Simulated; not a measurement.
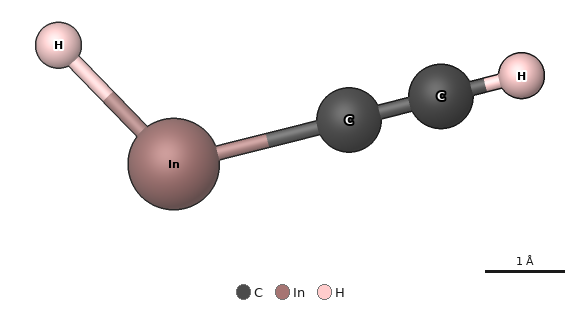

Starting structure of C$_{2}$H$_{2}$In (multiplicity 2). A ball-and-stick model, seen face on.

The run prepares the start of a later molecular dynamics calculation, from a guessed geometry.

Computed with UKS PBE0-D4/def2-SVP.

Input
```yaml
crystal:
  periodic: [false, false, false]
  atoms:
    - { symbol: C, position_ang: [-1.65512, -0.22129, -0.19711] }
    - { symbol: C, position_ang: [-0.50841, 0.15226, -0.208] }
    - { symbol: In, position_ang: [1.68179, 0.85132, -0.23034] }
    - { symbol: H, position_ang: [-2.6607, -0.54954, -0.1851] }
    - { symbol: H, position_ang: [3.14243, -0.23274, 0.82055] }
magnetization:
  spin_polarized: true
  initial_magnetization: 1
basis:
  gaussian: { orbitals: def2-SVP }
hamiltonian:
  xc: pbe0
  dispersion: d4
relax:
  f_tol: 0.02
  max_steps: 40
output:
  orbitals: {}
```

Command:
```bash
dft run input.yaml --threads 1 --pin off --max-ram 2048MiB --backend cpu --events-out ev --progress --plain --runs-dir out
```

Where does the relaxation end?

The atom that moves furthest after the best rigid fit is H5 (0.31 Å). Largest moves by element: H 0.31 Å, C 0.17 Å, In 0.10 Å. Among the contacts that change: In3–H5 2.101 → 1.763 Å, C2–In3 2.299 → 2.133 Å, C1–H4 1.058 → 1.076 Å, C1–C2 1.206 → 1.223 Å. Bond angles that change, for instance: C1–C2–In3 179.7° → 174.4°. The energy falls by 45.5 kJ/mol in 5 geometry steps. The largest force component goes from 3 to 0.0064 eV/Å.

History of the run:

```
step  E − E(0), kJ/mol  largest force component, eV/Å
   0              0.00                         2.9664
   1            -40.36                         0.5058
   2            -43.70                         0.4351
   3            -45.35                         0.2567
   4            -45.45                         0.0295
   5            -45.50                         0.0064
```

Final geometry:

```xyz
5

C    -1.5527   -0.2139   -0.1803
C    -0.3681    0.0871   -0.1366
In    1.6510    0.7730   -0.1821
H    -2.5915   -0.4949   -0.2069
H     2.8614   -0.1513    0.7058
```

After the run, drawn alike:

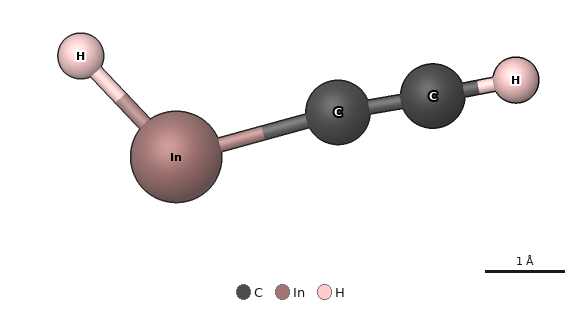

The PBE0-D4/def2-SVP relaxation behind this (5 atoms in its input) took 27 s of wall time on one thread of Arm Neoverse V1, with a peak memory of 0.16 GiB. The host was shared with other jobs. The program was a development build.
